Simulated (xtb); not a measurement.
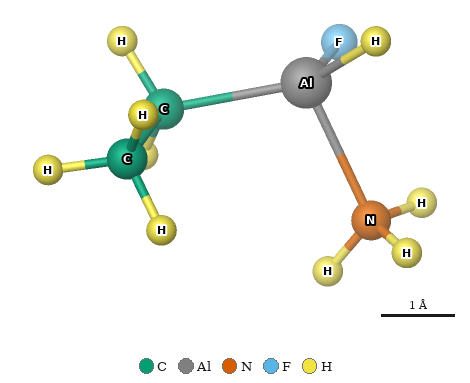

*The structure (ball-and-stick view, seen at a tilt). Sticks mark near contacts.*

## C₂H₉AlFN: frequency calculation

The run: frequency calculation of C₂H₉AlFN, SMILES C[CH2][AlH-]([NH3+])[F]. Method and program: GFN1-xTB (xtb 6.7.1).

The geometry was optimised with GFN1-xTB.

## The input (struc.tmol)
```
$coord
     -2.834381317065      1.808203339609      1.664338489742  c
     -0.670739390675      2.320848242698     -0.208455688807  c
      2.349968922278      0.114649683981      0.166522666102  al
      1.226243282270     -3.428586799692     -1.293593121351  n
      4.411546740678      0.592580318160     -2.233127155993  f
     -4.404460267710      3.114495420518      1.339948103188  h
     -3.557050381644     -0.119676355473      1.466786520673  h
     -2.200926222829      2.046327728574      3.617521617632  h
     -0.135417774091      4.322219386767     -0.031879679722  h
     -1.418976449720      2.130269363029     -2.143516343163  h
      3.784611201572     -0.748048086433      2.566248077242  h
     -0.233626840787     -3.393418996513     -2.524031595618  h
      0.905991395929     -4.864249531093     -0.077119723146  h
      2.777235999056     -3.895575919610     -2.309698858563  h
$end
```

## File xtb.inp
```
$hess
   sccacc=10
$end
```

Command:
```bash
xtb -u 0 --gfn1 --hess -I xtb.inp -- struc.tmol | tee xtb.out
```

## The program's output
```
* xtb version 6.7.1
   ID    Z sym.   atoms
    1    6 c      1, 2
    2   13 al     3
    3    7 n      4
    4    9 f      5
    5    1 h      6-14

           -------------------------------------------------
          |                Calculation Setup                |
           -------------------------------------------------

          program call               : xtb -u 0 --gfn1 --hess -I xtb.inp -- struc.tmol
          coordinate file            : struc.tmol
          omp threads                :                     1

########################################################################
[WARNING] Please study the warnings concerning your input carefully
-1- prog_main_parseArguments: The use of '--gfn1' is discouraged, please use '--gfn 1' next time
########################################################################

           -------------------------------------------------
          |                 G F N 1 - x T B                 |
           -------------------------------------------------

      * Hamiltonian:
        H0-scaling (s, p, d)           1.850000    2.250000    2.000000
        zeta-weighting                 0.000000
      * Dispersion:
        s8                             2.400000
        a1                             0.630000
        a2                             5.000000
        s9                             0.000000
      * Repulsion:
        kExp                           1.500000
        rExp                           1.000000
      * Coulomb:
        alpha                          2.000000
        third order                    atomic
        anisotropic                    false
      * Halogen bond correction:
        rad-scale                      1.300000
        damping                        0.440000

          ...................................................
          :                      SETUP                      :
          :.................................................:
          :  # basis functions                  44          :
          :  # atomic orbitals                  43          :
          :  # shells                           29          :
          :  # electrons                        32          :
          :  # halogen bonds                     0          :
          :  max. iterations                   250          :
          :  Hamiltonian                  GFN1-xTB          :
          :  restarted?                      false          :
          :  GBSA solvation                  false          :
          :  PC potential                    false          :
          :  electronic temp.          300.0000000     K    :
          :  accuracy                    1.0000000          :
          :  -> integral cutoff          0.2500000E+02      :
          :  -> integral neglect         0.1000000E-07      :
          :  -> SCF convergence          0.1000000E-05 Eh   :
          :  -> wf. convergence          0.2000000E-04 e    :
          :  Broyden damping             0.4000000          :
          :  net charge                          0          :
          :  unpaired electrons                  0          :
          ...................................................

 iter      E             dE          RMSdq      gap      omega  full diag
   1    -18.9370344 -0.189370E+02  0.661E+00    6.06       0.0  T
   2    -18.9745025 -0.374680E-01  0.401E+00    6.22       1.0  T
   3    -18.9758096 -0.130716E-02  0.595E-01    5.69       1.0  T
   4    -18.9766634 -0.853785E-03  0.954E-02    5.83       1.0  T
   5    -18.9766983 -0.349064E-04  0.156E-02    5.86       1.7  T
   6    -18.9766997 -0.138628E-05  0.465E-03    5.87       5.7  T
   7    -18.9766998 -0.598737E-07  0.118E-03    5.87      22.6  T
   8    -18.9766998 -0.748259E-08  0.156E-04    5.87     171.4  T
   9    -18.9766998 -0.109061E-09  0.183E-05    5.87    1457.0  T

   *** convergence criteria satisfied after 9 iterations ***

         #    Occupation            Energy/Eh            Energy/eV
      -------------------------------------------------------------
         1        2.0000           -0.8054663             -21.9179
       ...           ...                  ...                  ...
        10        2.0000           -0.4835498             -13.1581
        11        2.0000           -0.4803030             -13.0697
        12        2.0000           -0.4656739             -12.6716
        13        2.0000           -0.4633031             -12.6071
        14        2.0000           -0.4576007             -12.4519
        15        2.0000           -0.4440455             -12.0831
        16        2.0000           -0.3976598             -10.8209 (HOMO)
        17                         -0.1818073              -4.9472 (LUMO)
        18                         -0.1555748              -4.2334
        19                         -0.1345506              -3.6613
        20                         -0.1297440              -3.5305
        21                         -0.1148302              -3.1247
       ...                                ...                  ...
        43                          1.1033904              30.0248
      -------------------------------------------------------------
                  HL-Gap            0.2158525 Eh            5.8736 eV
             Fermi-level           -0.2897336 Eh           -7.8841 eV

 SCC (total)                   0 d,  0 h,  0 min,  0.031 sec
 SCC setup                      ...        0 min,  0.000 sec (  0.542%)
 Dispersion                     ...        0 min,  0.000 sec (  0.791%)
 classical contributions        ...        0 min,  0.000 sec (  0.240%)
 integral evaluation            ...        0 min,  0.007 sec ( 23.642%)
 iterations                     ...        0 min,  0.008 sec ( 27.005%)
 molecular gradient             ...        0 min,  0.014 sec ( 46.761%)
 printout                       ...        0 min,  0.000 sec (  0.950%)

         :::::::::::::::::::::::::::::::::::::::::::::::::::::
         ::                     SUMMARY                     ::
         :::::::::::::::::::::::::::::::::::::::::::::::::::::
         :: total energy             -18.817206332815 Eh    ::
         :: gradient norm              0.000030175597 Eh/a0 ::
         :: HOMO-LUMO gap              5.873645131851 eV    ::
         ::.................................................::
         :: SCC energy               -18.976699765796 Eh    ::
         :: -> electrostatic           0.054200906670 Eh    ::
         :: repulsion energy           0.163719593178 Eh    ::
         :: dispersion energy         -0.004226160197 Eh    ::
         :: halogen bond corr.         0.000000000000 Eh    ::
         :: add. restraining           0.000000000000 Eh    ::
         :: total charge              -0.000000000000 e     ::
         :::::::::::::::::::::::::::::::::::::::::::::::::::::

           -------------------------------------------------
          |                Numerical Hessian                |
           -------------------------------------------------
step length          :   0.00500
SCC accuracy         :  10.00000
Hessian scale factor :   1.00000
frozen atoms in %    :   0.00000    0
RMS gradient         :   0.00003
estimated CPU  time      0.03 min

writing file <hessian>.

 projected vibrational frequencies (cm⁻¹)
eigval :       -0.00    -0.00    -0.00     0.00     0.00     0.00
eigval :       33.12    51.29    97.42   134.52   170.71   199.19
eigval :      232.27   313.91   354.99   396.21   523.13   561.26
eigval :      581.38   611.55   620.77   915.75   965.14  1036.64
eigval :     1215.84  1224.50  1231.11  1396.56  1442.73  1484.05
eigval :     1486.78  1568.71  1574.10  1662.85  2898.33  2930.14
eigval :     2986.61  3016.57  3021.55  3428.25  3509.03  3521.22
           -------------------------------------------------
          |                Property Printout                |
           -------------------------------------------------

    * Orbital Energies and Occupations

         #    Occupation            Energy/Eh            Energy/eV
      -------------------------------------------------------------
         1        2.0000           -0.8054657             -21.9178
       ...           ...                  ...                  ...
         4        2.0000           -0.5933754             -16.1466
         5        2.0000           -0.5890660             -16.0293
         6        2.0000           -0.5848170             -15.9137
         7        2.0000           -0.5313424             -14.4586
         8        2.0000           -0.5274637             -14.3530
         9        2.0000           -0.5135409             -13.9742
        10        2.0000           -0.4835497             -13.1581
        11        2.0000           -0.4803030             -13.0697
        12        2.0000           -0.4656739             -12.6716
        13        2.0000           -0.4633029             -12.6071
        14        2.0000           -0.4576004             -12.4519
        15        2.0000           -0.4440453             -12.0831
        16        2.0000           -0.3976599             -10.8209 (HOMO)
        17                         -0.1818070              -4.9472 (LUMO)
        18                         -0.1555747              -4.2334
        19                         -0.1345510              -3.6613
        20                         -0.1297436              -3.5305
        21                         -0.1148301              -3.1247
        22                         -0.0950972              -2.5877
        23                         -0.0753117              -2.0493
        24                         -0.0586996              -1.5973
        25                         -0.0463176              -1.2604
        26                         -0.0271191              -0.7379
        27                          0.0046623               0.1269
       ...                                ...                  ...
        43                          1.1033904              30.0248
      -------------------------------------------------------------
                  HL-Gap            0.2158529 Eh            5.8737 eV
             Fermi-level           -0.2897334 Eh           -7.8840 eV

  Mulliken/CM5 charges         n(s)   n(p)   n(d)
     1c    -0.06620 -0.21258   1.001  3.065  0.000
     2c    -0.16839 -0.24242   1.043  3.125  0.000
     3al    0.41262  0.27914   1.155  1.111  0.322
     4n    -0.43091 -1.00894   1.453  3.978  0.000
     5f    -0.41377 -0.40184   1.772  5.642  0.000
     6h     0.02069  0.07140   0.979  0.000  0.000
     7h     0.01429  0.06653   0.986  0.000  0.000
     8h     0.02497  0.07692   0.975  0.000  0.000
     9h     0.03802  0.09447   0.962  0.000  0.000
    10h     0.03032  0.08737   0.970  0.000  0.000
    11h    -0.13429 -0.05053   1.134  0.000  0.000
    12h     0.22100  0.40938   0.779  0.000  0.000
    13h     0.21629  0.40413   0.784  0.000  0.000
    14h     0.23536  0.42698   0.765  0.000  0.000

Wiberg/Mayer (AO) data.
largest (>0.10) Wiberg bond orders for each atom

 ---------------------------------------------------------------------------
     #   Z sym  total        # sym  WBO       # sym  WBO       # sym  WBO
 ---------------------------------------------------------------------------
     1   6 c    3.997 --     2 c    1.010     6 h    0.983     7 h    0.977
                             8 h    0.975
     2   6 c    3.933 --     1 c    1.010     9 h    0.944    10 h    0.938
                             3 al   0.892
     3  13 al   3.272 --     5 f    0.960     2 c    0.892    11 h    0.843
                             4 n    0.383
     4   7 n    3.234 --    13 h    0.940    12 h    0.938    14 h    0.928
                             3 al   0.383
     5   9 f    1.042 --     3 al   0.960
     6   1 h    1.010 --     1 c    0.983
     7   1 h    1.005 --     1 c    0.977
     8   1 h    1.004 --     1 c    0.975
     9   1 h    1.001 --     2 c    0.944
    10   1 h    1.002 --     2 c    0.938
    11   1 h    0.985 --     3 al   0.843
    12   1 h    0.953 --     4 n    0.938
Molecule has no symmetry elements
It seems to be the C1 point group
    13   1 h    0.956 --     4 n    0.940
    14   1 h    0.955 --     4 n    0.928
 ---------------------------------------------------------------------------

Topologies differ in total number of bonds
Writing topology from bond orders to xtbtopo.mol

 dipole moment from electron density (au)
     X       Y       Z
  -1.4484  -1.9781  -0.2254  total (Debye):    6.258

           -------------------------------------------------
          |               Frequency Printout                |
           -------------------------------------------------
 projected vibrational frequencies (cm⁻¹)
eigval :       -0.00    -0.00    -0.00     0.00     0.00     0.00
eigval :       33.12    51.29    97.42   134.52   170.71   199.19
eigval :      232.27   313.91   354.99   396.21   523.13   561.26
eigval :      581.38   611.55   620.77   915.75   965.14  1036.64
eigval :     1215.84  1224.50  1231.11  1396.56  1442.73  1484.05
eigval :     1486.78  1568.71  1574.10  1662.85  2898.33  2930.14
eigval :     2986.61  3016.57  3021.55  3428.25  3509.03  3521.22
 reduced masses (amu)
   1: 11.80   2: 12.02   3: 17.63   4: 17.95   5: 15.23   6: 13.40   7:  9.20   8:  1.26
   9: 10.93  10: 10.95  11: 13.96  12:  6.59  13: 13.44  14: 17.02  15:  3.74  16:  3.97
  17:  8.52  18:  8.99  19:  4.71  20: 19.86  21:  5.11  22:  1.75  23:  2.71  24:  9.19
  25:  4.65  26:  3.55  27:  3.40  28:  3.20  29:  1.91  30:  1.55  31:  1.52  32:  1.75
  33:  1.74  34:  1.86  35:  1.68  36:  1.84  37:  1.28  38:  1.98  39:  1.99  40:  1.31
  41:  2.03  42:  2.05
 IR intensities (km·mol⁻¹)
   1:  3.10   2:  2.09   3:  7.09   4:  2.02   5:  1.48   6:  6.17   7:  4.99   8:  0.24
   9:  9.10  10:  0.61  11: 21.47  12:  3.76  13:  5.43  14: 80.17  15: 94.51  16: 71.97
  17:  6.99  18:233.08  19:180.12  20:188.84  21:376.56  22:  8.17  23: 14.61  24:  9.63
  25: 51.77  26: 84.44  27:306.58  28:  5.50  29:  2.36  30:  5.01  31:  5.94  32: 48.40
  33: 63.21  34:746.97  35: 44.10  36: 36.10  37: 29.78  38: 43.72  39: 35.14  40: 19.28
  41:  2.68  42:  0.54
 Raman intensities (Ä⁴*amu⁻¹)
   1:  0.00   2:  0.00   3:  0.00   4:  0.00   5:  0.00   6:  0.00   7:  0.00   8:  0.00
   9:  0.00  10:  0.00  11:  0.00  12:  0.00  13:  0.00  14:  0.00  15:  0.00  16:  0.00
  17:  0.00  18:  0.00  19:  0.00  20:  0.00  21:  0.00  22:  0.00  23:  0.00  24:  0.00
  25:  0.00  26:  0.00  27:  0.00  28:  0.00  29:  0.00  30:  0.00  31:  0.00  32:  0.00
  33:  0.00  34:  0.00  35:  0.00  36:  0.00  37:  0.00  38:  0.00  39:  0.00  40:  0.00
  41:  0.00  42:  0.00
 output can be read by thermo (or use thermo option).
 writing <g98.out> molden fake output.
 recommended (thermochemical) frequency scaling factor: 1.0
           -------------------------------------------------
          |             Thermodynamic Functions             |
           -------------------------------------------------

c1  symmetry found (for desy threshold:  0.10E+00) used in thermo

          ...................................................
          :                      SETUP                      :
          :.................................................:
          :  # frequencies                          36      :
          :  # imaginary freq.                       0      :
          :  linear?                             false      :
          :  only rotor calc.                    false      :
          :  symmetry                               c1      :
          :  rotational number                       1      :
          :  scaling factor                  1.0000000      :
          :  rotor cutoff                   50.0000000 cm⁻¹ :
          :  imag. cutoff                  -20.0000000 cm⁻¹ :
          :.................................................:

    mode    ω/cm⁻¹     T·S(HO)/kcal·mol⁻¹    T·S(FR)/kcal·mol⁻¹   T·S(vib)
   ------------------------------------------------------------------------
       1     33.12    -1.67959 ( 16.14%)    -1.17786 ( 83.86%)    -1.25883
       2     51.29    -1.42130 ( 52.54%)    -1.04854 ( 47.46%)    -1.24440
       3     97.42    -1.04511 ( 93.51%)    -0.85871 (  6.49%)    -1.03301
       4    134.52    -0.85879 ( 98.13%)    -0.76318 (  1.87%)    -0.85700
       5    170.71    -0.72381 ( 99.27%)    -0.69264 (  0.73%)    -0.72358
       6    199.19    -0.63820 ( 99.60%)    -0.64695 (  0.40%)    -0.63823
       7    232.27    -0.55497 ( 99.79%)    -0.60146 (  0.21%)    -0.55506
   ------------------------------------------------------------------------

   temp. (K)  partition function   enthalpy   heat capacity  entropy
                                   cal/mol     cal/K/mol   cal/K/mol   J/K/mol
 298.15  VIB  0.194E+04             4351.850     24.345     27.594
         ROT  0.196E+06              888.752      2.981     27.196
         INT  0.381E+09             5240.603     27.326     54.790
         TR   0.869E+27             1481.254      4.968     39.486
         TOT                        6721.8564    32.2939    94.2767   394.4536

       T/K    H(0)-H(T)+PV         H(T)/Eh          T*S/Eh         G(T)/Eh
   ------------------------------------------------------------------------
    298.15    0.107120E-01    0.118693E+00    0.447939E-01    0.738991E-01
   ------------------------------------------------------------------------

         :::::::::::::::::::::::::::::::::::::::::::::::::::::
         ::                  THERMODYNAMIC                  ::
         :::::::::::::::::::::::::::::::::::::::::::::::::::::
         :: total free energy         -18.743307281561 Eh   ::
         ::.................................................::
         :: total energy              -18.817206332817 Eh   ::
         :: zero point energy           0.107980975314 Eh   ::
         :: G(RRHO) w/o ZPVE           -0.034081924058 Eh   ::
         :: G(RRHO) contrib.            0.073899051256 Eh   ::
         :::::::::::::::::::::::::::::::::::::::::::::::::::::

           -------------------------------------------------
          | TOTAL ENERGY              -18.817206332817 Eh   |
          | TOTAL ENTHALPY            -18.698513397414 Eh   |
          | TOTAL FREE ENERGY         -18.743307281561 Eh   |
          | GRADIENT NORM               0.000030143660 Eh/α |
          | HOMO-LUMO GAP               5.873656464698 eV   |
           -------------------------------------------------

------------------------------------------------------------------------
------------------------------------------------------------------------
 total:
 *  cpu-time:     0 d,  0 h,  0 min,  1.721 sec
 * ratio c/w:     1.000 speedup
 SCF:
 *  cpu-time:     0 d,  0 h,  0 min,  0.031 sec
 * ratio c/w:     1.000 speedup
 analytical hessian:
 *  cpu-time:     0 d,  0 h,  0 min,  1.670 sec
 * ratio c/w:     1.000 speedup
```

## Standard error
```
normal termination of xtb
```

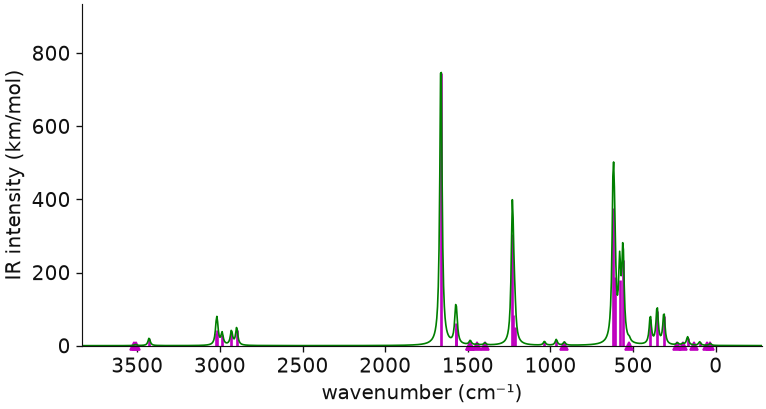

*Harmonic infrared spectrum, unscaled: sticks (degenerate modes added up, dark ones marked on the axis) with a Lorentzian envelope of 16 cm⁻¹ full width, scaled to the tallest stick.*

36 modes from 33 to 3521 cm⁻¹, none imaginary. The strongest line is at 1663 cm⁻¹ (747 km/mol).

## Key numbers

- outcome: converged
- electrons treated: 32
- total energy: −18.817206 hartree
- dispersion energy: −0.004226 hartree
- basis functions: 44
- HOMO: −10.82 eV
- LUMO: −4.95 eV
- zero-point energy: 0.107981 hartree
- dipole moment: 6.26 D
- wavenumbers, lowest and highest: 33 and 3521 cm⁻¹
- hardware: 1 thread of Intel Xeon @ 2.70GHz, 189 GiB of memory available, shared host
- wall time: 1.8 s
- peak memory: 0.071 GiB

## Remarks

Settings chosen away from the usual ones: method = gfn1-xtb; task = frequencies; x = {"hess_scc_accuracy": 10}; geo = {"prev": "A"}. These settings are looser than, or depart from, a standard set-up, so the numbers are not reference values for this system.
